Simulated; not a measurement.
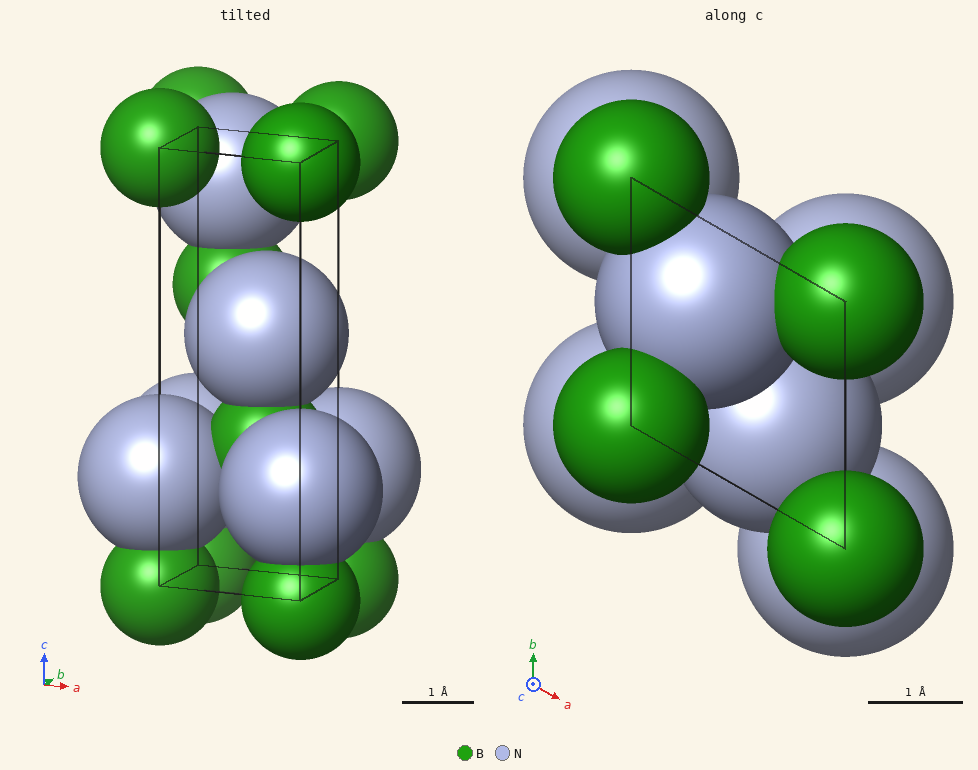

The figure gives a space-filling picture of the atoms, viewed slightly off an axis and along the c axis. Lines trace the edges of the conventional unit cell.

BN, space group R3m (No. 160), a = 2.65 Å, b = 2.65 Å, c = 6.21 Å, α = 90.00°, β = 90.00°, γ = 120.00°.

Run with an electronic-structure code, DFT, r2SCAN, plane waves, PAW and these settings: wavefunction cutoff 500 eV, k-points about 0.29 Å⁻¹ apart, no spin polarisation.

> What is the band gap, if any?

An insulator at this level, with a gap of 4.81 eV, indirect; the smallest direct gap is 8.79 eV.

> How large is ε∞?

ε∞ averages 4.6.

The model was built from a structure type filled with these elements by a generator (whether the compound takes this form wasn't checked). The cell was then strained or its atoms displaced on purpose. It was run through an electronic-structure code as a DFT input.

Timing: the run behind this (2 atoms in its input) took 13 s (wall time) on 2 threads of AMD EPYC 7R13 (Zen 3), with a peak memory of 0.72 GiB. The host was shared, so the time is rough. The program was a development build.
